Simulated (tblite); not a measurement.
## Frequency calculation of C4H7BCl2Si (charge +1)

C4H7BCl2Si, charge +1, multiplicity 2, computed with GFN2-xTB harmonic vibrations, gas phase (tblite 0.8.0).

It belongs to a series of runs on one base structure; here: electron removed.

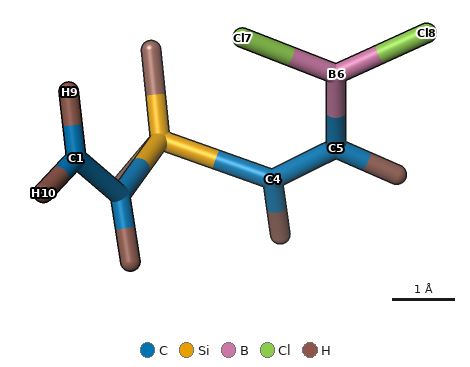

Fig. 1: The structure (stick view, seen at a tilt; atoms are numbered from 1 in the order of the input).

**Results in brief**

- outcome: converged
- total energy: −644.9007 eV
- zero-point energy: 57.6500 kcal/mol
- hardware: 1 CPU thread, shared host
- wall time: 0.63 s
- peak memory: 0.18 GiB

**Input**
```
{"job": {"kind": "ir", "xc": "GFN2-xTB", "basis": "xTB"}, "charge": 1, "multiplicity": 2}
C      2.061177    -1.401582    -0.522477
C      1.716508    -0.199138    -0.121345
Si     0.438396     0.896374    -1.068308
C     -0.605970     1.347764     0.494820
C     -1.623102     0.710579     1.046023
B     -2.175585    -0.730512     0.711618
Cl    -1.236554    -1.720660    -0.322163
Cl    -3.650435    -1.262049     1.358249
H      1.539944    -1.955568    -1.286749
H      2.927312    -1.903575    -0.106464
H      2.211631     0.304766     0.697656
H     -0.302232     0.277516    -2.156851
H      1.151093     2.116234    -1.459078
H     -0.276925     2.302659     0.887279
H     -2.179671     1.225183     1.825877
```

The first line tells a small driver script what to run in tblite; the rest is the geometry in Å.

Run as:
```bash
OMP_NUM_THREADS=1 python <driver script> task.json out
```

**Log**
```
mode    cm-1     km/mol
  1      22.5      0.07
  2      50.2      2.03
  3      91.8      1.31
  4     114.9      6.03
  5     119.7      1.31
  6     208.4      5.61
  7     228.5      8.04
  8     249.8      4.02
  9     283.0      0.12
 10     370.3      1.81
 11     417.1      8.06
 12     437.2     37.93
 13     441.4      9.63
 14     511.8     21.04
 15     521.4      3.09
 16     560.4    129.94
 17     630.7     54.63
 18     631.9     13.64
 19     698.0     98.35
 20     780.2    133.10
 21     790.6     47.04
 22     825.8     55.03
 23     838.8      6.72
 24     916.7     44.34
 25     925.2     93.70
 26     969.8     40.28
 27    1095.8    130.87
 28    1152.6    130.83
 29    1189.4    184.30
 30    1337.3     59.08
 31    1571.7    358.48
 32    1627.7     26.03
 33    2254.7    191.22
 34    2340.9    127.91
 35    2972.0     22.97
 36    3003.4     24.55
 37    3014.4     94.41
 38    3036.5     27.30
 39    3094.1     21.75
```

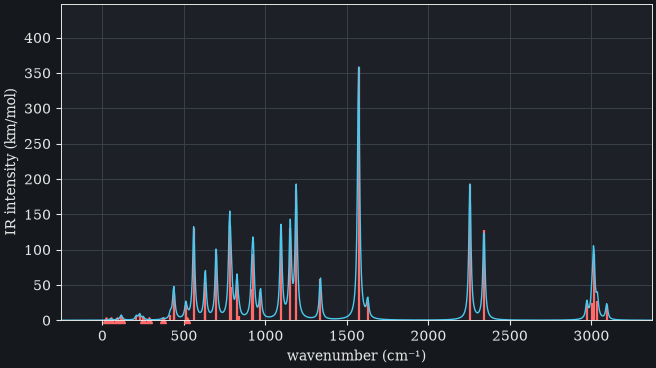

Fig. 2: Harmonic infrared spectrum, unscaled: sticks (degenerate modes added up, dark ones marked on the axis) with a Lorentzian envelope of 16 cm⁻¹ full width, scaled to the tallest stick. 39 modes from 22 to 3094 cm⁻¹, none imaginary. The strongest line is at 1572 cm⁻¹ (358 km/mol).

Hardware: one thread of Arm Neoverse V2. The machine was shared with other jobs.
